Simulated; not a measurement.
## Geometry relaxation, with input and output: EuTe₂ (part 1 of 2)

System: EuTe₂ (6 atoms in the cell).
Method: DFT PBE+U, scalar-relativistic, plane waves, PAW, Ueff = 6 eV on Eu f, spin-polarised.

Figures and captions count atoms from 1; the log counts them from 0 in places.

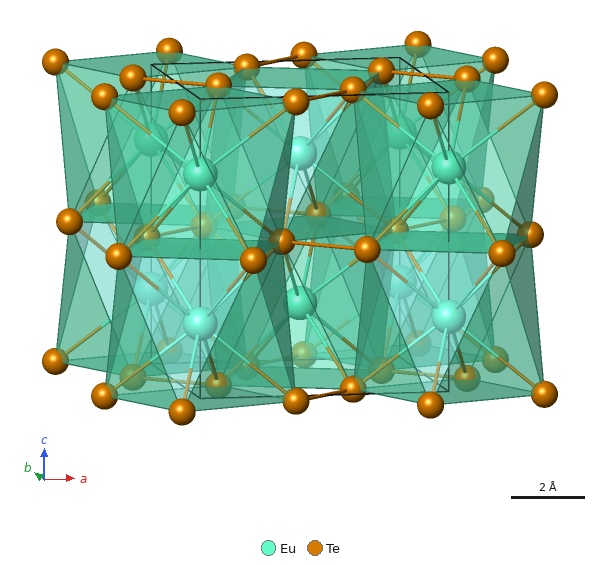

Fig. 1: The starting structure (polyhedral view of the cell 2 times as large as that of the calculation, set on its symmetry axes, seen slightly off an axis; polyhedra are completed across the faces of the cell).

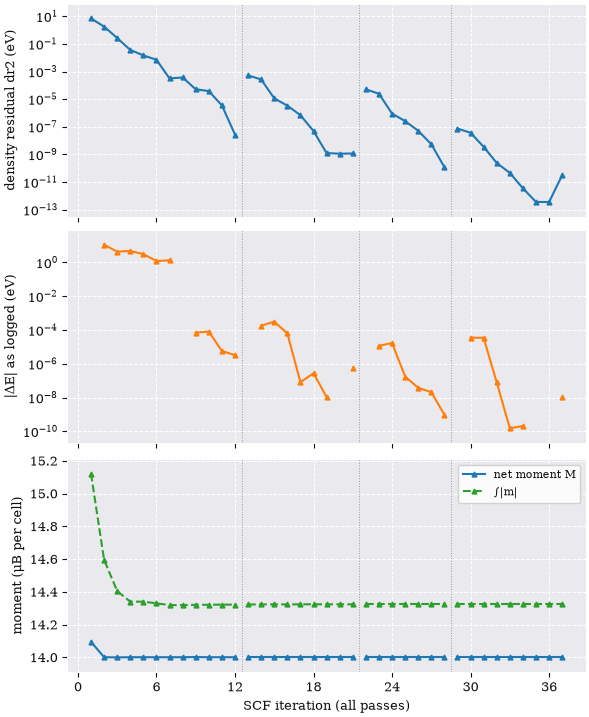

Fig. 2: Convergence of the self-consistent field: density residual dr2, size of the energy change and magnetic moment against the SCF iteration. The dotted lines part the SCF passes of the relaxation: geometry steps, rejected trials and re-solves on a re-selected basis. The passes take 12, 9, 7 and 9 iterations. The net moment stays at 14.0 μB per cell.

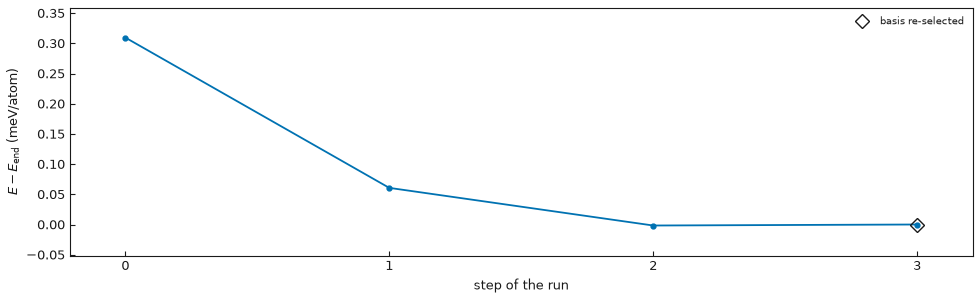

Fig. 3: Progress of the relaxation, step by step (the first geometry is step 0 here and step 1 in the log). Over 2 geometry steps the energy falls by 0.3 meV per atom. The largest force component goes from 0.061 to 0.00072 eV/Å. The pressure goes from −0.13 to −0.01 GPa. The largest moves relative to the cell, 0.005 Å, are those of Te3, Te4, Te5 and Te6. Eu stays in place. Among the contacts that change: Te3–Te4 2.846 → 2.831 Å. The space group stays I4/mcm (No. 140). A last SCF at the same geometry on a re-selected plane-wave basis shifts the energy by +0.0 meV per atom. (Atoms are counted from 1 in the order of the input.)

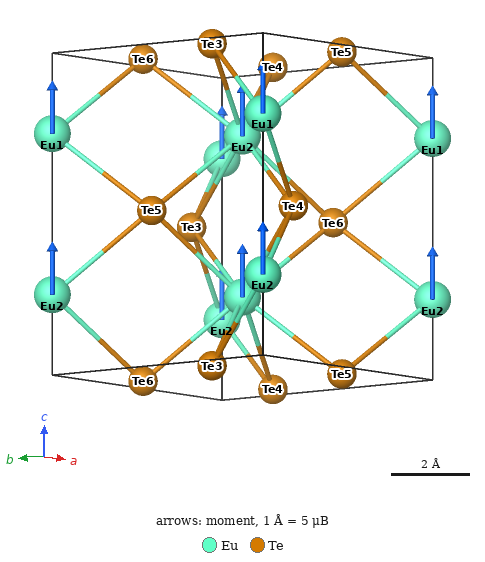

Fig. 4: Magnetic moments of the sites as blue arrows (ball-and-stick view of the cell 2 times as large as that of the calculation, set on its symmetry axes, seen at an oblique angle; atoms are numbered from 1 in the order of the input); small moments hardly show. The run is collinear, so the axis drawn is arbitrary. Site moments: Eu1, Eu2 (6.95 μB). They are counted near the atoms and needn't add up to the moment of the cell.

The input that produced these results follows, with the program's output.

The input:
```yaml
crystal:
  lattice:
    - [-3.5038347617, 3.5038347617, 4.1806637596]
    - [3.5038347617, -3.5038347617, 4.1806637596]
    - [3.5038347617, 3.5038347617, -4.1806637596]
  atoms:
    - { symbol: Eu, position: [0.75, 0.75, 0.0], spin: 7.64 }
    - { symbol: Eu, position: [0.25, 0.25, 0.0], spin: 7.64 }
    - { symbol: Te, position: [0.3563892814, 0.1436107186, 0.5] }
    - { symbol: Te, position: [0.6436107186, 0.8563892814, 0.5] }
    - { symbol: Te, position: [0.1436107186, 0.6436107186, 0.7872214373] }
    - { symbol: Te, position: [0.8563892814, 0.3563892814, 0.2127785627] }
basis:
  ecutwfc: 420
  ecutrho_ratio: 4
kpoints:
  mp_grid: { grid: [4, 4, 4] }
hamiltonian:
  xc: pbe
  hubbard:
    sites:
      - { species: Eu, l: f, u_eff: 6.0, starting_ns: start.occupation_matrices }
    ns_hold: { iters: 6 }
scf:
  occupations: { method: gaussian, width: 0.05 }
  lower_state_search: "off"
output:
  forces: true
  stress: true
  eigenvalues: true
  populations: true
magnetization:
  spin_polarized: true
relax:
  f_tol: 0.01
  max_steps: 40
  cell: { stress_tol: 0.1, fix: [volume] }
```

Command:
```bash
dft run input.yaml --threads 8 --pin off --max-ram 22528MiB --backend cpu --events-out ev --progress --plain --runs-dir out
```

The program's output:
```
Eu: projections on atomic orbitals take those of the free atom [Kr 4d10] 4f7 5s2 5p6 5d0 6s2, of charge +0.00 (hamiltonian.pseudopotentials.projection_atoms); the dataset's partial waves leave at most 1.0e-3 of an orbital's norm unspanned inside its sphere
Te: projections on atomic orbitals take those of the free atom [Kr] 4d10 5s2 5p4, of charge +0.00 (hamiltonian.pseudopotentials.projection_atoms); the dataset's partial waves leave at most 7.8e-6 of an orbital's norm unspanned inside its sphere
hamiltonian.hubbard.sites[].starting_ns: atoms 0, 1 take their starting occupation matrices from start.occupation_matrices, whose run converged (SHA-256 )
Engine: dft, x86_64-unknown-linux-gnu
Pseudopotentials: kind: paw
Pseudopotential: Eu, paw, valence charge 17, recommended cutoff 420 eV (normal), Eu.paw
Pseudopotential: Te, paw, valence charge 16, recommended cutoff 420 eV (normal), Te.paw
Functional definition: PBE
  parameter kappa = 0.804
  parameter beta = 0.06672455060314922
  exchange = pbe_x(kappa = kappa, mu = beta*pi^2/3)
  correlation = pbe_c(beta = beta)
Crystal: 6 atoms, lattice volume = 205.302 Å³
Basis set: ecut = 420 eV, 3993 PW (Γ), exchange–correlation on 90×90×90 points (8 copies of the dense FFT grid, shifted against one another)
Bands: 68, of which v1, the nominal top of the filled ones, is band 49 counted from 1 (48 counted from 0)
Symmetry: 16 space group operations
Space group: I4/mcm (ITA 140), of the structure as read, at distance tolerance 5.9e-5 Å
Magnetic group: BNS 140.541 (UNI 1201), of the structure as read, at distance tolerance 5.9e-5 Å
k-points: 13 of 64
Non-local potential: Eu, projectors of the file, l = 0: 3, l = 1: 2, l = 2: 2, l = 3: 3
Non-local potential: Te, projectors of the file, l = 0: 2, l = 1: 2, l = 2: 2, l = 3: 2
PAW form: soft (Blöchl's): semilocal exchange-correlation on the pseudo side does not see the compensation charge
PAW one-centre angular grid: Eu, 590 points (default); XC on 64 Gauss nodes
PAW one-centre angular grid: Te, 590 points (default); XC on 64 Gauss nodes
Initial density: superposition of atomic densities (chi_scale 0.1, normalization cell)
Starting moments: Σ|m| = 15.28 μB on 2 of 6 sites
Initial wavefunctions: pseudopotential atomic-orbital guess
Functional: x = pbe(κ = 0.804, μ = 0.2195149727645171), c = pbe(β = 0.06672455060314922)
SCF iter   1: F=—  HF=-45455.811701 eV  |F-HF|=—  |Δ(HF+E_count)|=         —  Δρ=1.93e-1 (↑1.93e-1 ↓1.43e-1)  dr2=6.95e0  dr2_m=5.26e1  M=14.095 μB ∫|m|=15.121 μB  β_m=1.00  ethr=3.10e-3  ⟨swp⟩=6.7  Hψ=7094  notcnv=0  defer=1
preconditioner: auto → Resta (q_TF=auto, 2.412 Å⁻¹)  ε∞=5.0  [insulator: Δε(μ)=0.065 eV  Ē_g=8.374 eV  σ=0.050 eV  W_gap=0.62  n_scr=50 (ndim 8)  ℏωp=16.8 eV  f_vac=0.000  D(μ)=0.67/eV (n_scr^D=0)  ε∞_Penn≈5.0]
spin=Collinear: Resta preconditioning applied to the charge; magnetization (m = ρ↑ − ρ↓) channel mixes plain (no charge-response kernel on spin).
SCF iter   2: F=—  HF=-45444.375447 eV  |F-HF|=—  |Δ(HF+E_count)|=    1.14e1  Δρ=3.62e-2 (↑3.62e-2 ↓1.56e-2)  dr2=1.77e0  dr2_m=1.09e0  M=14.001 μB ∫|m|=14.595 μB  β_m=1.00  ethr=3.10e-3  ⟨swp⟩=3.6  Hψ=4479  notcnv=0  defer=210
SCF iter   3: F=—  HF=-45448.677456 eV  |F-HF|=—  |Δ(HF+E_count)|=    4.30e0  Δρ=7.45e-3 (↑7.45e-3 ↓4.28e-3)  dr2=2.66e-1  dr2_m=1.45e-2  M=14.000 μB ∫|m|=14.405 μB  β_m=1.00  ethr=1.80e-3  ⟨swp⟩=4.0  Hψ=3882  notcnv=0  defer=203
SCF iter   4: F=—  HF=-45453.476858 eV  |F-HF|=—  |Δ(HF+E_count)|=    4.80e0  Δρ=4.49e-3 (↑4.49e-3 ↓2.18e-3)  dr2=3.64e-2  dr2_m=1.67e-2  M=14.001 μB ∫|m|=14.340 μB  β_m=0.30  ethr=2.71e-4  ⟨swp⟩=4.4  Hψ=3724  notcnv=0  defer=205
SCF iter   5: F=—  HF=-45456.569459 eV  |F-HF|=—  |Δ(HF+E_count)|=    3.09e0  Δρ=3.83e-3 (↑1.63e-3 ↓3.83e-3)  dr2=1.46e-2  dr2_m=1.28e-2  M=14.001 μB ∫|m|=14.340 μB  β_m=0.30  ethr=3.71e-5  ⟨swp⟩=2.5  Hψ=3353  notcnv=0  defer=206
Mixer restart at iter 5: flushing history
spin-set hold released at iteration 5 (site moments contracting): the magnetisation degrees of freedom join the quasi-Newton model from the next iteration; the mixer history was flushed
SCF iter   6: F=—  HF=-45457.787604 eV  |F-HF|=—  |Δ(HF+E_count)|=    1.22e0  Δρ=3.93e-3 (↑2.42e-3 ↓3.93e-3)  dr2=7.11e-3  dr2_m=1.82e-2  M=14.001 μB ∫|m|=14.330 μB  β_m=0.62  ethr=1.49e-5  ⟨swp⟩=2.5  Hψ=3407  notcnv=0  defer=206
SCF iter   7: F=—  HF=-45459.119604 eV  |F-HF|=—  |Δ(HF+E_count)|=    1.33e0  Δρ=1.42e-3 (↑1.42e-3 ↓1.35e-3)  dr2=3.16e-4  dr2_m=3.56e-3  M=14.001 μB ∫|m|=14.319 μB  β_m=0.62  ethr=7.25e-6  ⟨swp⟩=3.2  Hψ=4333  notcnv=0  defer=204
Mixer restart at iter 7: flushing history
SCF iter   8: F=—  HF=-45459.125319 eV  |F-HF|=—  |Δ(HF+E_count)|=         —  Δρ=7.53e-4 (↑7.53e-4 ↓3.42e-4)  dr2=3.69e-4  dr2_m=5.47e-4  M=14.001 μB ∫|m|=14.319 μB  β_m=0.62  ethr=3.22e-7  ⟨swp⟩=2.3  Hψ=3167  notcnv=0  defer=203
SCF iter   9: F=—  HF=-45459.125389 eV  |F-HF|=—  |Δ(HF+E_count)|=   6.95e-5  Δρ=1.69e-4 (↑8.56e-5 ↓1.69e-4)  dr2=5.20e-5  dr2_m=2.43e-5  M=14.002 μB ∫|m|=14.321 μB  β_m=0.63  ethr=3.22e-7  ⟨swp⟩=2.1  Hψ=2982  notcnv=0  defer=203
SCF iter  10: F=—  HF=-45459.125470 eV  |F-HF|=—  |Δ(HF+E_count)|=   8.10e-5  Δρ=1.81e-4 (↑1.81e-4 ↓6.78e-5)  dr2=3.81e-5  dr2_m=2.61e-5  M=14.001 μB ∫|m|=14.321 μB  β_m=0.62  ethr=5.30e-8  ⟨swp⟩=2.0  Hψ=3002  notcnv=0  defer=203
SCF iter  11: F=—  HF=-45459.125476 eV  |F-HF|=—  |Δ(HF+E_count)|=   5.74e-6  Δρ=1.64e-5 (↑1.64e-5 ↓1.54e-5)  dr2=3.53e-6  dr2_m=4.41e-8  M=14.001 μB ∫|m|=14.322 μB  β_m=0.81  ethr=3.89e-8  ⟨swp⟩=2.1  Hψ=2434  notcnv=0  defer=203
SCF iter  12: F=-45459.125479 eV  HF=-45459.125479 eV  |F-HF|=2.90e-8  |Δ(HF+E_count)|=   3.22e-6  Δρ=2.99e-6 (↑2.07e-6 ↓2.99e-6)  dr2=2.76e-8  dr2_m=4.31e-9  M=14.001 μB ∫|m|=14.322 μB  ethr=1.02e-10  ⟨swp⟩=18.5  Hψ=12393  notcnv=0
SCF 1 converged in 12 iterations: F = -45459.125479 eV  dr2 = 2.76e-8
  greatest PAW one-centre occupation: 1.000 electrons in one spin orbital (limit 2), on the Eu atom at site 1 (counted from 0), in its partial waves of l = 0
relax step   1: F+E_penalty+E_count = -45459.12547900 eV  Δ(F+E_penalty+E_count) = +0.000e0 eV  max|allowed force component| = 6.144e-2 eV/Å  Δτ_max = 0.0000 Å  P = -0.127 GPa  Ω = 205.302 Å³  fix = [volume]  reactions: volume -0.127 GPa  (12 SCF iters, dr2 threshold 1.00e-7 eV, accepted)
Basis set: ecut = 420 eV, 4003 PW (Γ), exchange–correlation on 90×90×90 points (8 copies of the dense FFT grid, shifted against one another)
Initial density: handed on by an earlier stage of this run
Starting moments: Σ|m| = 15.28 μB on 2 of 6 sites; this step starts from the density that it was given
Initial wavefunctions: those handed on with the density
iter 1 solved again at ethr=4.66e-7 eV; its pass at ethr=3.10e-3 eV (dr2=4.57e-4 eV) is discarded
SCF iter   1: F=—  HF=-45459.126417 eV  |F-HF|=—  |Δ(HF+E_count)|=         —  Δρ=7.81e-4 (↑7.81e-4 ↓6.58e-4)  dr2=5.22e-4  dr2_m=8.97e-4  M=14.001 μB ∫|m|=14.323 μB  β_m=0.30  ethr=4.66e-7  ⟨swp⟩=3.4  Hψ=10212  notcnv=0
preconditioner: auto → Resta (q_TF=auto, 2.412 Å⁻¹)  ε∞=3.9  [insulator: Δε(μ)=0.098 eV  Ē_g=10.518 eV  σ=0.050 eV  W_gap=0.73  n_scr=50 (ndim 8)  ℏωp=18.0 eV  f_vac=0.002  D(μ)=0.59/eV (n_scr^D=0)  ε∞_Penn≈3.9]
spin=Collinear: Resta preconditioning applied to the charge; magnetization (m = ρ↑ − ρ↓) channel mixes plain (no charge-response kernel on spin).
SCF iter   2: F=—  HF=-45459.126596 eV  |F-HF|=—  |Δ(HF+E_count)|=   1.79e-4  Δρ=5.58e-4 (↑5.58e-4 ↓4.76e-4)  dr2=2.66e-4  dr2_m=4.66e-4  M=14.001 μB ∫|m|=14.323 μB  β_m=0.65  ethr=4.66e-7  ⟨swp⟩=1.9  Hψ=1840  notcnv=0
SCF iter   3: F=—  HF=-45459.126908 eV  |F-HF|=—  |Δ(HF+E_count)|=   3.12e-4  Δρ=4.35e-5 (↑4.35e-5 ↓3.66e-5)  dr2=1.14e-5  dr2_m=1.70e-6  M=14.001 μB ∫|m|=14.324 μB  β_m=0.67  ethr=2.72e-7  ⟨swp⟩=2.0  Hψ=3043  notcnv=0
SCF iter   4: F=—  HF=-45459.126971 eV  |F-HF|=—  |Δ(HF+E_count)|=   6.32e-5  Δρ=2.79e-5 (↑2.79e-5 ↓1.22e-5)  dr2=3.39e-6  dr2_m=2.57e-7  M=14.001 μB ∫|m|=14.323 μB  β_m=0.63  ethr=1.16e-8  ⟨swp⟩=2.0  Hψ=2925  notcnv=0
SCF iter   5: F=—  HF=-45459.126971 eV  |F-HF|=—  |Δ(HF+E_count)|=   8.12e-8  Δρ=8.98e-6 (↑8.98e-6 ↓7.14e-6)  dr2=6.91e-7  dr2_m=4.20e-8  M=14.001 μB ∫|m|=14.324 μB  β_m=0.81  ethr=3.45e-9  ⟨swp⟩=2.0  Hψ=2736  notcnv=0
SCF iter   6: F=—  HF=-45459.126971 eV  |F-HF|=—  |Δ(HF+E_count)|=   2.74e-7  Δρ=2.38e-6 (↑2.38e-6 ↓1.97e-6)  dr2=4.92e-8  dr2_m=8.67e-10  M=14.001 μB ∫|m|=14.324 μB  β_m=0.82  ethr=7.05e-10  ⟨swp⟩=2.2  Hψ=2572  notcnv=0
SCF iter   7: F=—  HF=-45459.126971 eV  |F-HF|=—  |Δ(HF+E_count)|=   1.08e-8  Δρ=5.05e-7 (↑5.05e-7 ↓4.55e-7)  dr2=1.25e-9  dr2_m=1.23e-10  M=14.001 μB ∫|m|=14.324 μB  β_m=0.82  ethr=5.02e-11  ⟨swp⟩=6.9  Hψ=8030  notcnv=0
Mixer restart at iter 7: flushing history
SCF iter   8: F=—  HF=-45459.126971 eV  |F-HF|=—  |Δ(HF+E_count)|=         —  Δρ=5.43e-7 (↑5.43e-7 ↓4.21e-7)  dr2=1.13e-9  dr2_m=1.43e-10  M=14.001 μB ∫|m|=14.324 μB  β_m=0.82  ethr=1.28e-12  ⟨swp⟩=1.0  Hψ=1769  notcnv=0
SCF iter   9: F=-45459.126972 eV  HF=-45459.126972 eV  |F-HF|=2.07e-8  |Δ(HF+E_count)|=   5.75e-7  Δρ=6.68e-7 (↑6.68e-7 ↓1.78e-7)  dr2=1.17e-9  dr2_m=2.15e-10  M=14.001 μB ∫|m|=14.324 μB  ethr=1.15e-12  ⟨swp⟩=3.1  Hψ=3534  notcnv=0
SCF 2 converged in 9 iterations: F = -45459.126972 eV  dr2 = 1.17e-9
relax step   2: F+E_penalty+E_count = -45459.12697159 eV  Δ(F+E_penalty+E_count) = -1.493e-3 eV  max|allowed force component| = 3.077e-2 eV/Å  Δτ_max = 0.0080 Å  P = +0.038 GPa  Ω = 205.302 Å³  fix = [volume]  reactions: volume +0.038 GPa  (9 SCF iters, dr2 threshold 2.36e-7 eV, accepted)
iter 1 solved again at ethr=4.72e-8 eV; its pass at ethr=3.10e-3 eV (dr2=4.63e-5 eV) is discarded
SCF iter   1: F=—  HF=-45459.127318 eV  |F-HF|=—  |Δ(HF+E_count)|=         —  Δρ=1.97e-4 (↑1.97e-4 ↓1.68e-4)  dr2=5.13e-5  dr2_m=5.44e-5  M=14.001 μB ∫|m|=14.323 μB  β_m=0.30  ethr=4.72e-8  ⟨swp⟩=3.6  Hψ=9753  notcnv=0
preconditioner: auto → Resta (q_TF=auto, 2.412 Å⁻¹)  ε∞=3.9  [insulator: Δε(μ)=0.089 eV  Ē_g=10.513 eV  σ=0.050 eV  W_gap=0.71  n_scr=50 (ndim 8)  ℏωp=18.0 eV  f_vac=0.002  D(μ)=0.60/eV (n_scr^D=0)  ε∞_Penn≈3.9]
spin=Collinear: Resta preconditioning applied to the charge; magnetization (m = ρ↑ − ρ↓) channel mixes plain (no charge-response kernel on spin).
SCF iter   2: F=—  HF=-45459.127329 eV  |F-HF|=—  |Δ(HF+E_count)|=   1.14e-5  Δρ=1.40e-4 (↑1.40e-4 ↓1.21e-4)  dr2=2.46e-5  dr2_m=2.82e-5  M=14.001 μB ∫|m|=14.323 μB  β_m=0.65  ethr=4.72e-8  ⟨swp⟩=1.0  Hψ=1768  notcnv=0
SCF iter   3: F=—  HF=-45459.127346 eV  |F-HF|=—  |Δ(HF+E_count)|=   1.70e-5  Δρ=1.37e-5 (↑1.37e-5 ↓1.22e-5)  dr2=9.02e-7  dr2_m=2.03e-7  M=14.001 μB ∫|m|=14.323 μB  β_m=0.69  ethr=2.51e-8  ⟨swp⟩=2.0  Hψ=3043  notcnv=0
SCF iter   4: F=—  HF=-45459.127346 eV  |F-HF|=—  |Δ(HF+E_count)|=   1.75e-7  Δρ=8.78e-6 (↑8.78e-6 ↓3.33e-6)  dr2=2.59e-7  dr2_m=2.88e-8  M=14.001 μB ∫|m|=14.323 μB  β_m=0.61  ethr=9.20e-10  ⟨swp⟩=2.0  Hψ=3040  notcnv=0
SCF iter   5: F=—  HF=-45459.127346 eV  |F-HF|=—  |Δ(HF+E_count)|=   3.78e-8  Δρ=2.48e-6 (↑2.48e-6 ↓1.99e-6)  dr2=5.14e-8  dr2_m=2.89e-9  M=14.001 μB ∫|m|=14.323 μB  β_m=0.81  ethr=2.64e-10  ⟨swp⟩=2.0  Hψ=2873  notcnv=0
SCF iter   6: F=—  HF=-45459.127346 eV  |F-HF|=—  |Δ(HF+E_count)|=   2.08e-8  Δρ=8.06e-7 (↑8.06e-7 ↓6.70e-7)  dr2=5.50e-9  dr2_m=9.43e-11  M=14.001 μB ∫|m|=14.323 μB  β_m=0.82  ethr=5.24e-11  ⟨swp⟩=2.5  Hψ=2763  notcnv=0
SCF iter   7: F=-45459.127346 eV  HF=-45459.127346 eV  |F-HF|=1.53e-10  |Δ(HF+E_count)|=  9.68e-10  Δρ=1.48e-7 (↑1.48e-7 ↓1.36e-7)  dr2=1.20e-10  dr2_m=9.39e-12  M=14.001 μB ∫|m|=14.323 μB  ethr=5.61e-12  ⟨swp⟩=5.4  Hψ=6879  notcnv=0
SCF 3 converged in 7 iterations: F = -45459.127346 eV  dr2 = 1.20e-10
```

A run of the PBE+U fixed-volume relaxation behind this (6 atoms in its input) took 16 s of wall time on 8 threads of Intel Xeon Platinum 8488C (Sapphire Rapids), with a peak memory of 1.2 GiB. The host was shared, and the program was a development build.
